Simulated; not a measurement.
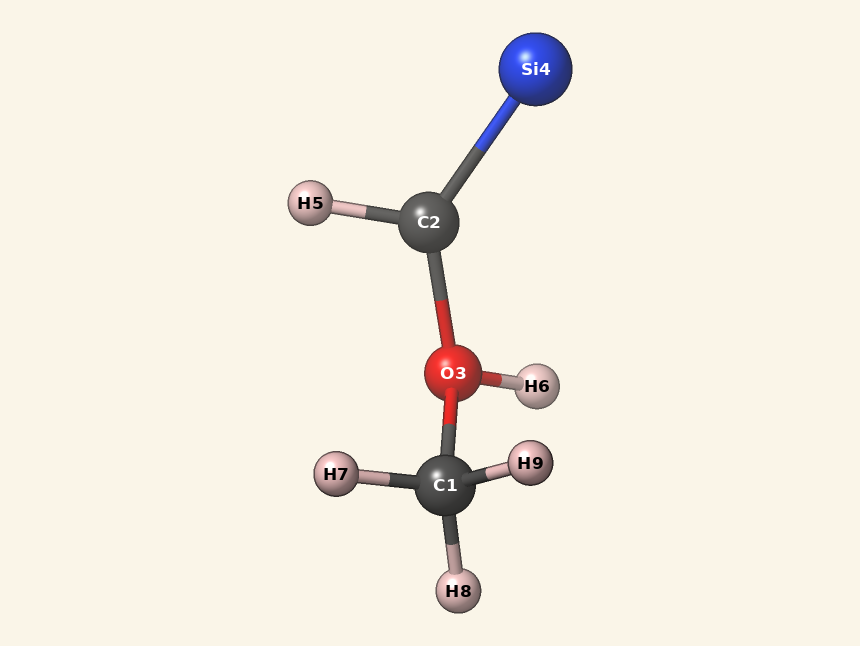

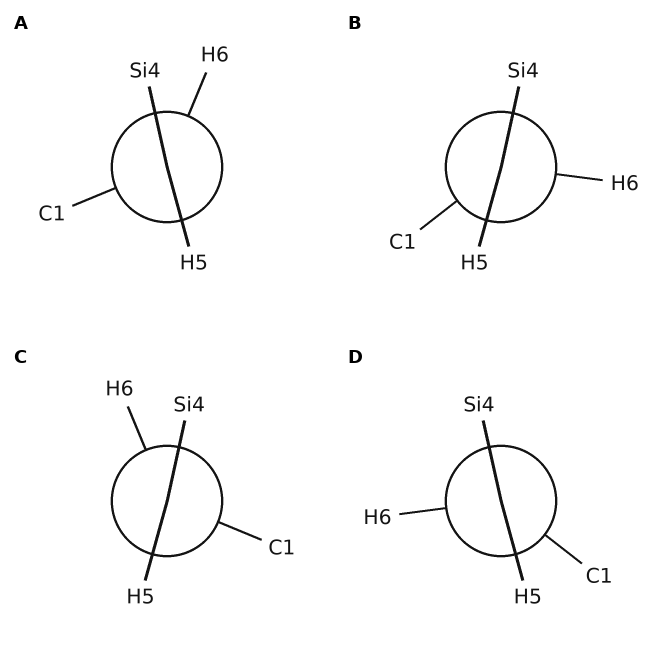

Depth is shown by fading: the farther an atom, the more it takes the colour of the background. Bonds that would overlap in a projection are set slightly apart. Charge +1, singlet. The computed structure is the end point of a PBE0-D4/def2-TZVP optimisation. No frequency run is at hand to confirm it as a minimum.

Which Newman projection shows the view along C2–O3, with C2 in front?

Answer. C. The torsion angle Si4–C2–O3–C1 is 100°, about perpendicular.

The PBE0-D4/def2-TZVP run behind this (9 atoms in its input) took 2.3 min on 2 threads of Arm Neoverse V1. The host was shared, so the time is rough. The program was a development build.
